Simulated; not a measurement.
# interstitial Li in Al: molecular dynamics, part 2 of 3

Aim: see whether the interstitial stays in its void or moves on. The start is relaxed first. Runs: 300 steps of 1 fs at constant energy, with velocities drawn for 3000 K; 300 steps of 1 fs under a Nosé-Hoover thermostat at 2100 K. The host cell (fcc) has 32 atoms; the extra atom is the last.

DFT PBEsol, plane waves, PAW, scalar-relativistic, no spin polarisation. The steps go on from the part before.

### 6 Frames and traces

The trajectory, every 22 steps (energies from step 0); msd is the mean square displacement from the start, the centre of mass held:

```csv
time (fs),T (K),potential energy change (meV/atom),total energy change (meV/atom),msd Li (Å²),msd Al (Å²)
0.0,3000,0.0,0.00,0.000,0.000
22.0,1367,204.8,0.13,0.179,0.099
44.0,1377,203.5,0.05,0.075,0.204
66.0,1146,232.5,0.08,0.361,0.260
88.0,1238,220.9,0.07,0.589,0.254
110.0,1570,179.3,0.07,0.193,0.220
132.0,1674,166.2,0.07,0.529,0.201
154.0,1543,182.7,0.06,0.817,0.204
176.0,1462,192.9,0.07,0.165,0.210
198.0,1406,199.8,0.07,0.290,0.207
220.0,1461,192.9,0.06,0.388,0.194
242.0,1407,199.8,0.09,0.212,0.181
264.0,1438,195.9,0.07,0.143,0.159
286.0,1706,162.3,0.06,0.132,0.122
300.0,1788,152.0,0.05,0.108,0.110
```

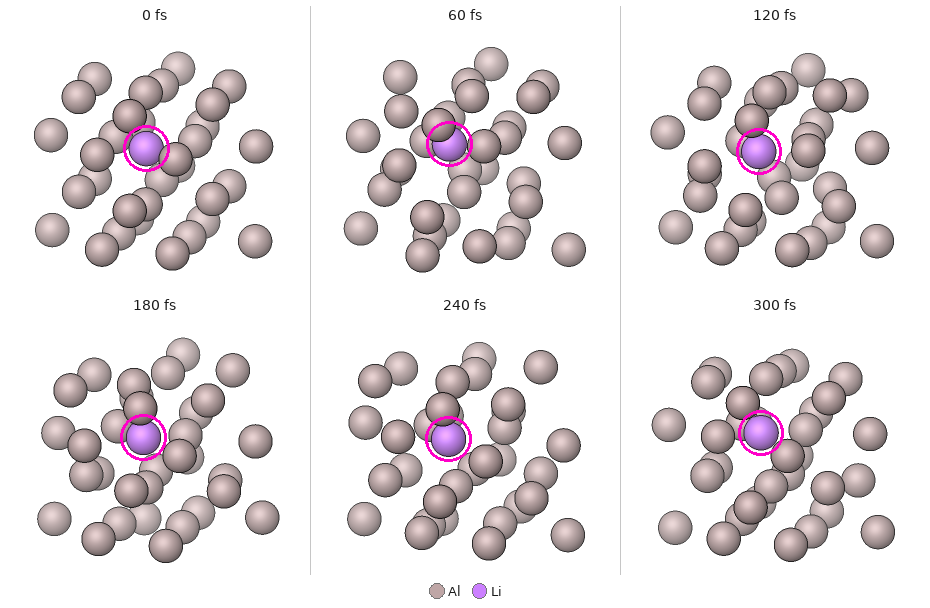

Six frames of the run, seen from a free direction. Each atom of the cell is drawn once, at one copy chosen for all pictures, so bonds across the cell's faces may be missing. Atoms are followed across the cell's faces.

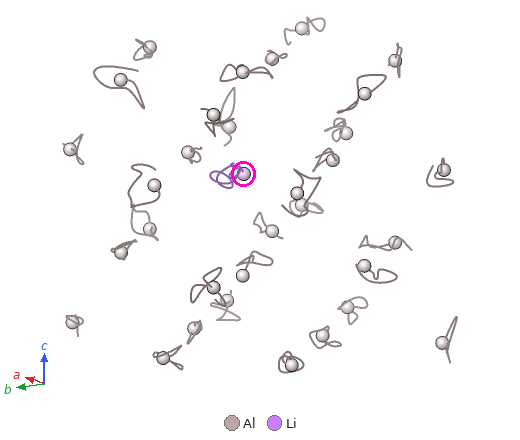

The track of every atom over the whole run, drawn from its starting place (pale balls).

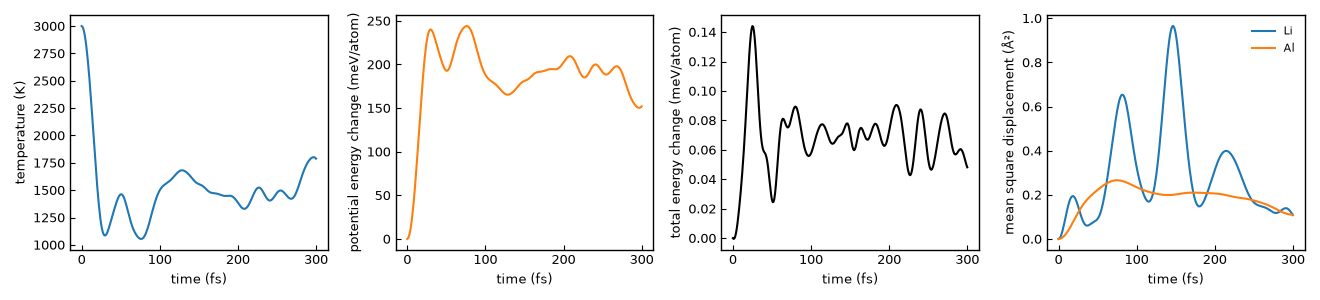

Traces against time; each panel has its own scale.

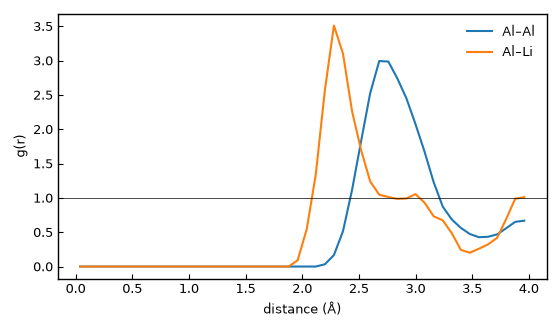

Pair distribution functions over the second half of the run, in bins of 0.08 Å, lightly smoothed, out to 4.0 Å.

First peaks of g(r) that rise above 1 (not always the tallest), and, where a minimum follows, the mean number of second-named atoms round a first-named one up to the next minimum:

```csv
pair,peak (Å),height,minimum (Å),neighbours
Al–Al,2.68,3.0,3.56,12.2
Al–Li,2.28,3.5,3.48,0.3
```

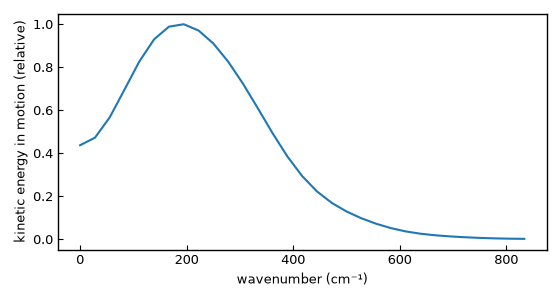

Power spectrum of the mass-weighted velocities; a run of 300 fs resolves no finer than about 220 cm⁻¹.

Maxima of the velocity power spectrum (cm⁻¹, relative height; resolution about 220 cm⁻¹): 190 (100).

### 7 Positions and forces

Positions (Å) and forces (eV/Å):

```xyz
33
Lattice="8.100 0.000 0.000 0.000 8.100 0.000 0.000 0.000 8.100" Properties=species:S:1:pos:R:3:forces:R:3 pbc="T T T" time_fs=100.0 T=1500 dE=6.2082
Al    4.796    0.033    0.037   -0.899   -0.736    0.582
Al    6.467    2.228    0.367    0.227    0.316   -2.391
Al    5.980   -0.175    2.814   -0.106    0.015   -1.082
Al    0.153   -0.322   -0.312   -1.267    0.226    0.402
Al    2.127    1.206   -0.103    0.708    0.551   -0.565
Al    4.016    4.077   -0.048    0.106   -0.048    0.050
Al    6.318    6.043    0.013   -0.720   -0.430   -0.559
Al    1.837   -0.102    2.357   -0.385    0.898   -1.322
Al    4.527    1.722    1.747   -1.770    1.294    1.311
Al    6.191    4.222    2.110   -0.610   -0.614   -0.437
Al    3.717    0.297    4.021    0.740   -0.359    0.267
Al    5.858    2.101    4.077   -0.353    1.429    0.589
Al    5.849    0.529    6.119    1.492   -1.832   -0.792
Al    0.274    4.284   -0.193   -0.103   -0.406    0.255
Al    2.576    6.660   -0.214    0.531   -1.251    1.480
Al   -0.430    1.583    2.338    1.775    0.286    0.493
Al    1.997    5.014    1.603    0.676   -0.862   -0.016
Al    4.265    6.364    1.969   -0.579   -0.936    0.017
Al   -0.379    0.088    4.560    1.127   -1.028   -0.637
Al    1.621    1.750    4.539    0.897    0.617   -1.753
Al    3.606    3.865    3.637    0.401   -0.098    0.019
Al    6.021    5.792    4.119   -0.168   -0.114    0.527
Al    2.006   -0.382    5.896   -0.404    0.828   -1.300
Al    4.006    1.956    6.234   -1.424    1.530   -0.107
Al    6.187    4.064    6.204   -0.583   -0.401   -0.205
Al   -0.181    6.227    1.994   -0.234    0.511    0.525
Al    0.182    4.069    3.825   -0.471   -0.824   -0.090
Al    1.861    6.054    3.873    0.532   -0.235    1.238
Al   -0.126    1.995    6.202   -0.149    0.995    1.362
Al    2.014    3.891    5.919    0.253    0.622    0.402
Al    3.964    5.976    5.761    0.443   -0.310   -0.005
Al   -0.067    5.948    5.785    0.284   -0.287    0.647
Li    1.913    2.503    1.760    0.033    0.653    1.097
33
Lattice="8.100 0.000 0.000 0.000 8.100 0.000 0.000 0.000 8.100" Properties=species:S:1:pos:R:3:forces:R:3 pbc="T T T" time_fs=200.0 T=1386 dE=6.6800
Al    4.343   -0.092   -0.033   -0.471    0.428    0.096
Al    5.809    1.978   -0.306    1.229    0.411    0.965
Al    6.043    0.148    2.382   -0.311   -0.706    0.234
Al   -0.964   -0.211   -0.019    1.861    1.503   -0.402
Al    2.395    1.935   -0.206   -1.171   -0.612    0.490
Al    3.799    3.870    0.297    0.150    1.869   -0.387
Al    5.877    5.887    0.018   -1.339   -1.548   -1.195
Al    2.465   -0.339    1.889   -1.040    0.761    0.092
Al    4.149    2.108    2.151   -0.449   -0.566   -0.068
Al    6.084    3.866    1.659   -0.975    0.598    1.261
Al    3.857   -0.265    4.133    0.679    0.802   -0.463
Al    5.941    2.042    4.014    0.558    0.644    0.732
Al    6.302   -0.394    5.528   -0.286    1.317    0.530
Al    0.134    4.148    0.303    0.896   -2.090   -0.139
Al    1.921    6.207   -0.177    0.573    0.137    0.601
Al   -0.521    1.886    1.696    0.689   -0.037   -0.643
Al    1.805    4.982    2.288    1.538   -0.832   -0.803
Al    4.599    6.354    2.034   -1.191   -1.958    0.836
Al    0.340    0.188    3.636    0.302   -0.011    0.470
Al    2.497    2.196    4.413   -0.830    0.254   -1.018
Al    4.127    4.596    4.091    0.117   -0.759   -0.119
Al    6.630    5.818    3.940   -1.214   -0.097    1.337
Al    2.158    0.119    6.146   -0.975   -0.177   -0.151
Al    4.266    1.990    5.958    0.200   -0.192    0.373
Al    6.040    4.021    6.234   -0.224    0.053   -0.764
Al   -0.408    6.056    1.847    0.637    1.368   -0.646
Al   -0.056    3.719    3.860    0.558   -0.165   -0.051
Al    1.839    6.062    4.495   -0.827    0.506    0.545
Al    0.201    2.007    5.838   -0.891   -0.483    0.840
Al    1.907    4.087    6.214    0.501   -0.114    0.049
Al    3.926    6.339    6.169    0.792   -1.621    0.318
Al   -0.203    5.794    6.637    0.381    1.091   -2.411
Li    1.637    2.326    2.232    0.535    0.225   -0.507
33
Lattice="8.100 0.000 0.000 0.000 8.100 0.000 0.000 0.000 8.100" Properties=species:S:1:pos:R:3:forces:R:3 pbc="T T T" time_fs=300.0 T=1788 dE=5.0147
Al    3.959   -0.231   -0.166   -0.647    0.204    0.665
Al    5.719    2.196    0.040    1.613   -0.410   -0.691
Al    6.044    0.071    1.612    0.643    0.034    0.882
Al    0.046    0.218    0.075   -0.171   -1.019   -0.772
Al    2.060    1.746   -0.069   -0.317    0.354   -0.380
Al    3.791    3.776    0.284   -0.333    1.296   -0.019
Al    6.062    6.172   -0.019   -0.069   -1.284    0.449
Al    2.159    0.005    2.103   -0.434   -1.262   -0.215
Al    4.253    1.786    2.154    0.487    0.329   -0.071
Al    6.239    4.150    2.000   -0.701    0.522    0.330
Al    4.171    0.040    4.202    0.390   -0.176    0.310
Al    6.176    1.955    3.913   -0.312    0.465    0.145
Al    6.043   -0.122    6.322    0.179    1.202   -1.156
Al   -0.157    4.098   -0.231   -0.519   -0.760    0.249
Al    1.609    5.889   -0.214    1.325    1.263    1.176
Al   -0.093    2.260    1.724   -0.466   -0.205    0.554
Al    2.192    4.243    2.332   -0.145    2.196   -1.235
Al    4.163    6.373    2.202   -0.534   -1.061   -0.932
Al   -0.112    0.269    3.941    1.127   -0.980   -0.160
Al    2.287    1.849    4.474   -1.718   -0.197   -0.586
Al    3.888    3.674    4.236    1.471    1.363   -0.399
Al    6.106    6.347    3.810    0.471   -0.591    1.116
Al    2.081   -0.208    5.863   -0.948    0.031    1.574
Al    3.921    2.012    6.308    1.210   -0.207   -0.112
Al    6.240    3.842    5.684   -0.600    0.642    0.507
Al    0.034    6.274    2.127    0.403   -0.246   -0.486
Al    0.368    4.150    4.119   -1.091   -0.396   -0.437
Al    2.154    6.174    4.026   -0.221   -0.245    0.035
Al    0.075    1.995    5.975   -0.277   -0.237    0.545
Al    2.013    4.074    6.101    0.111   -0.379    0.415
Al    3.913    6.001    6.119    0.689   -0.670   -0.185
Al   -0.233    6.061    6.080    0.224    0.473   -0.994
Li    2.142    2.182    2.250   -0.840   -0.048   -0.123
```

On run 1: The temperature starts at 3000 K and averages 1492 K in the second half, where it ranges from 1329 to 1801 K. About half is expected from a start at a minimum: kinetic energy passes into potential energy until both shares match. The total energy strays from its start by at most 0.14 meV/atom, under 0.1 % of the mean kinetic energy, so a step of 1 fs is short enough over this time. The farthest move is 1.01 Å against a mean nearest distance of 2.7 Å: a large displacement, and the run is too short to tell whether atoms leave their places. The interstitial Li33 strays up to 0.99 Å from where this run began and ends 0.33 Å from it (the host's drift taken out), so it has kept its site.

### 8 Run 2

300 steps of 1 fs under a Nosé-Hoover thermostat at 2100 K, starting from the last frame of an earlier run, with new velocities.

The input, input.yaml:

```yaml
crystal:
  lattice:
    - [8.1, 0.0, 0.0]
    - [0.0, 8.1, 0.0]
    - [0.0, 0.0, 8.1]
  atoms:
    - { symbol: Al, position: [0.4887858, -0.02845124, -0.020468] }
    - { symbol: Al, position: [0.70608661, 0.27116543, 0.00488301] }
    - { symbol: Al, position: [0.74618147, 0.00880399, 0.19896812] }
    - { symbol: Al, position: [0.00571286, 0.02695021, 0.00920507] }
    - { symbol: Al, position: [0.25433705, 0.21555664, -0.00849247] }
    - { symbol: Al, position: [0.46797926, 0.46623479, 0.03507216] }
    - { symbol: Al, position: [0.74835119, 0.76193887, -0.00241269] }
    - { symbol: Al, position: [0.26652821, 0.00068217, 0.25966889] }
    - { symbol: Al, position: [0.52512575, 0.22051931, 0.26596464] }
    - { symbol: Al, position: [0.77028022, 0.51234337, 0.24689369] }
    - { symbol: Al, position: [0.51488578, 0.00499264, 0.51871606] }
    - { symbol: Al, position: [0.76250817, 0.24131711, 0.48307814] }
    - { symbol: Al, position: [0.74602677, -0.01502617, 0.7804564] }
    - { symbol: Al, position: [-0.01937325, 0.50596547, -0.02850061] }
    - { symbol: Al, position: [0.19858386, 0.72702181, -0.02644548] }
    - { symbol: Al, position: [-0.01152518, 0.27895499, 0.21279195] }
    - { symbol: Al, position: [0.27058594, 0.52379585, 0.28787767] }
    - { symbol: Al, position: [0.51399852, 0.78676398, 0.27184885] }
    - { symbol: Al, position: [-0.01377405, 0.03316543, 0.48647854] }
    - { symbol: Al, position: [0.28237855, 0.22823437, 0.55239748] }
    - { symbol: Al, position: [0.47996328, 0.45362068, 0.52294701] }
    - { symbol: Al, position: [0.75389226, 0.78362546, 0.47031886] }
    - { symbol: Al, position: [0.2568875, -0.02571406, 0.72385743] }
    - { symbol: Al, position: [0.48401588, 0.24839839, 0.77881798] }
    - { symbol: Al, position: [0.77032636, 0.474274, 0.70170836] }
    - { symbol: Al, position: [0.0041474, 0.77455342, 0.26255188] }
    - { symbol: Al, position: [0.0454357, 0.5123043, 0.50851563] }
    - { symbol: Al, position: [0.26596975, 0.76216442, 0.49699618] }
    - { symbol: Al, position: [0.00929626, 0.24630867, 0.73763382] }
    - { symbol: Al, position: [0.24852224, 0.50291337, 0.75324739] }
    - { symbol: Al, position: [0.48312063, 0.74086353, 0.75546622] }
    - { symbol: Al, position: [-0.02876793, 0.74825465, 0.75056799] }
    - { symbol: Li, position: [0.26442535, 0.2694068, 0.27775819] }
basis:
  ecutwfc: 420.0
kpoints:
  mp_grid: { grid: [2, 2, 2] }
hamiltonian:
  xc: pbesol
scf:
  occupations: { method: fermi_dirac, width: 0.1 }
  lower_state_search: "off"
md:
  timestep: 1
  n_steps: 300
  ensemble: nvt_nose_hoover
  temperature: 2100.0
  initial_velocities: maxwell_boltzmann
  seed: 254645
  nose_hoover: { tau: 100.0, chain_length: 3 }
```

Started as:

```
$ dft run input.yaml --threads 2 --pin off --max-ram 5120MiB --backend cpu --events-out ev --progress --plain --runs-dir out
```

Output, cut to the lines that bear on the results:

```text
Warning: md: disabling space-group detection — thermal motion breaks the input geometry's symmetry, so no spatial operation reduces the k-mesh or symmetrises the density; time reversal is kept, so that k and −k are solved as one point where they differ and the mesh holds both, and exact [...]
Warning: RAYON_NUM_THREADS=2 ignored (pool sized by the plan → 2); use --threads N
[...]
Pseudopotentials: kind: paw
Pseudopotential: Al, paw, valence charge 3, recommended cutoff 420 eV (normal), Al.paw
Pseudopotential: Li, paw, valence charge 3, recommended cutoff 420 eV (normal), Li.paw
[...]
md step    18: t =    18.00 fs  T =  1881.5 K  F+E_penalty+E_count = -16981.01553394 eV  E_kin = 7.782334 eV  conserved = -16973.23978332 eV  (3 SCF iters)
[...]
md step    27: t =    27.00 fs  T =  1693.1 K  F+E_penalty+E_count = -16980.21777431 eV  E_kin = 7.003042 eV  conserved = -16973.23996299 eV  (3 SCF iters)
[...]
md step    36: t =    36.00 fs  T =  1485.4 K  F+E_penalty+E_count = -16979.32076222 eV  E_kin = 6.144165 eV  conserved = -16973.23933480 eV  (2 SCF iters)
md step    37: t =    37.00 fs  T =  1473.3 K  F+E_penalty+E_count = -16979.26498132 eV  E_kin = 6.093958 eV  conserved = -16973.23942113 eV  (3 SCF iters)
```

### 9 More of the same log: dynamics from the last frame of the run before

Output, continued, cut to the lines that bear on the results:

```text
md step    38: t =    38.00 fs  T =  1463.3 K  F+E_penalty+E_count = -16979.21798553 eV  E_kin = 6.052868 eV  conserved = -16973.23951706 eV  (2 SCF iters)
[...]
md step    58: t =    58.00 fs  T =  1565.6 K  F+E_penalty+E_count = -16979.43355792 eV  E_kin = 6.475671 eV  conserved = -16973.23986982 eV  (2 SCF iters)
[...]
  atom   4  Al     0.10875491     0.05464748    -1.24282287
  atom   5  Al     1.68333997    -1.24492154     0.54651884
  atom   6  Al    -0.49071166     0.54367497    -0.10718525
  atom   7  Al    -0.27526191     0.70453313     1.23642318
  atom   8  Al    -0.94842489     0.55873351    -0.50408514
[...]
--- MD trajectory: 300 steps, t = 0.0 → 300.0 fs ---
  final state: T = 2181.3 K   F+E_penalty+E_count = -16977.96884893 eV   E_kin = 9.022468 eV
  conserved energy: peak-to-peak 5.462e-3 eV (1.655e-4 eV/atom) over 300.0 fs
```

Wall time 16 min (2 threads of AMD EPYC 9R14 (Zen 4), shared host); peak memory 1.3 GiB.

### 10 The trajectory

The trajectory, every 12 steps (energies from step 0); msd is the mean square displacement from the start, the centre of mass held:

```csv
time (fs),T (K),potential energy change (meV/atom),conserved energy change (meV/atom),msd Al (Å²),msd Li (Å²)
0.0,2100,0.0,0.00,0.000,0.000
12.0,1962,17.4,0.04,0.026,0.053
24.0,1771,41.8,0.01,0.095,0.046
36.0,1485,79.0,0.04,0.179,0.014
48.0,1439,87.6,0.03,0.239,0.024
60.0,1602,71.9,0.02,0.262,0.096
72.0,1783,56.5,0.03,0.262,0.119
84.0,1926,47.9,0.04,0.259,0.047
96.0,2011,48.0,0.04,0.260,0.105
108.0,2075,51.4,0.06,0.274,0.149
120.0,2185,49.2,0.04,0.302,0.188
132.0,2072,73.8,0.02,0.347,0.263
144.0,1465,158.1,0.09,0.393,0.496
156.0,1507,159.3,0.06,0.410,0.487
168.0,2146,88.1,0.05,0.392,0.429
180.0,2378,67.8,0.01,0.370,0.558
192.0,1902,133.5,0.12,0.357,0.523
204.0,2107,112.0,0.05,0.333,0.258
216.0,2192,105.3,0.02,0.312,0.046
228.0,1901,144.6,0.14,0.300,0.006
240.0,2326,94.0,0.02,0.292,0.113
252.0,2099,124.4,0.05,0.297,0.530
264.0,1953,144.4,0.12,0.309,0.570
276.0,2336,98.0,-0.01,0.321,0.228
288.0,1958,146.8,0.14,0.340,0.125
300.0,2181,119.9,0.01,0.349,0.329
```

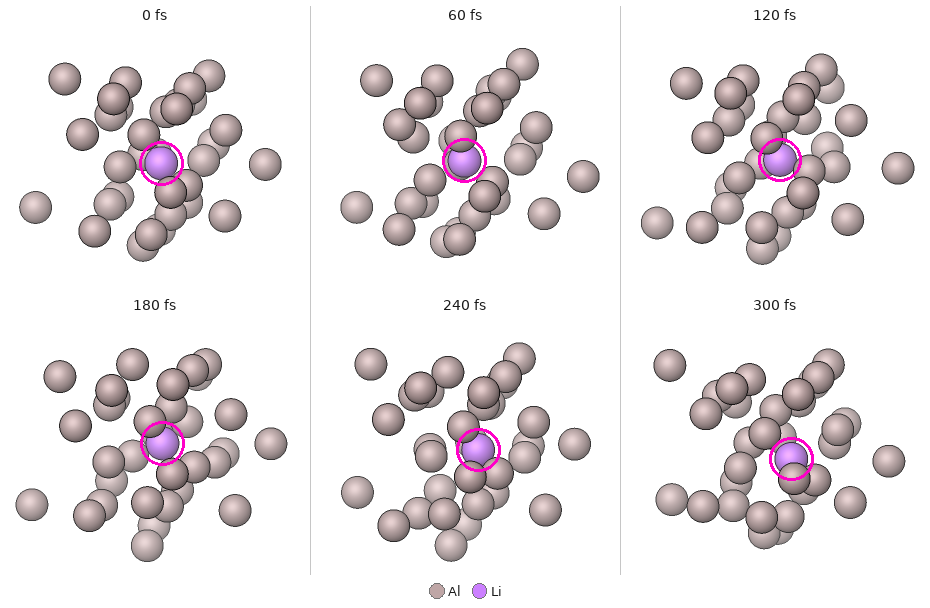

Six frames of the run, seen from a free direction. Each atom of the cell is drawn once, at one copy chosen for all pictures, so bonds across the cell's faces may be missing. Atoms are followed across the cell's faces.

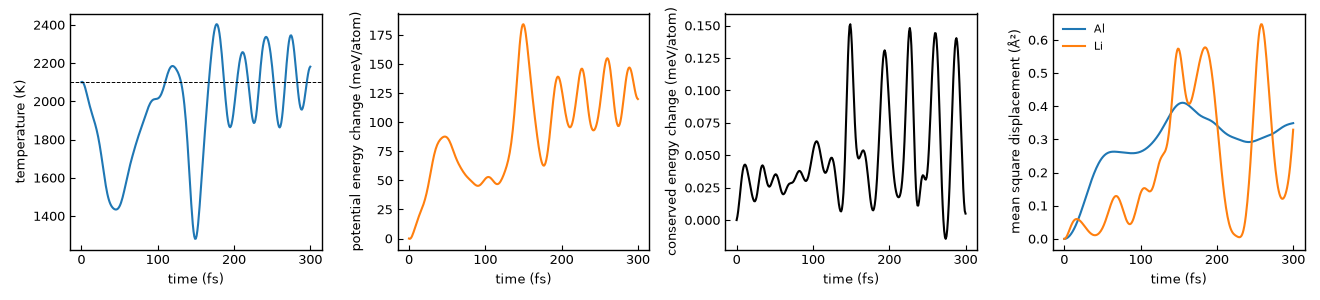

Traces against time; each panel has its own scale. The dashed line is the set temperature.

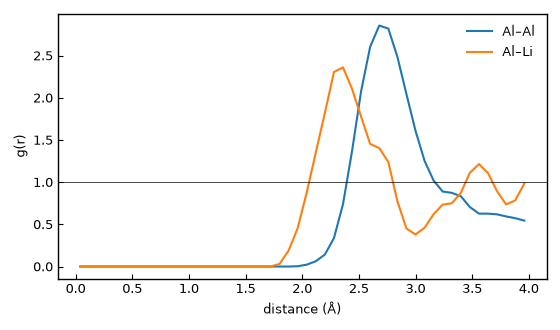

Pair distribution functions over the second half of the run, in bins of 0.08 Å, lightly smoothed, out to 4.0 Å.

First peaks of g(r) that rise above 1 (not always the tallest), and, where a minimum follows, the mean number of second-named atoms round a first-named one up to the next minimum:

```csv
pair,peak (Å),height,minimum (Å),neighbours
Al–Al,2.68,2.9,-,-
Al–Li,2.36,2.4,3.00,0.2
```

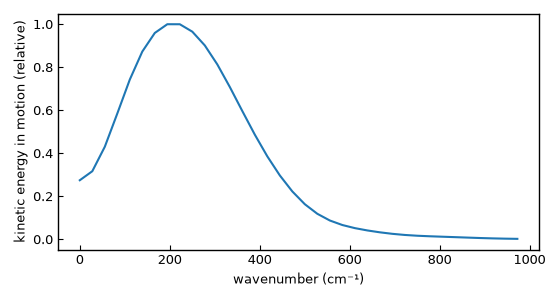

Power spectrum of the mass-weighted velocities; a run of 300 fs resolves no finer than about 220 cm⁻¹.

Maxima of the velocity power spectrum (cm⁻¹, relative height; resolution about 220 cm⁻¹): 190 (100).

(Continued in part 3 of 3.)
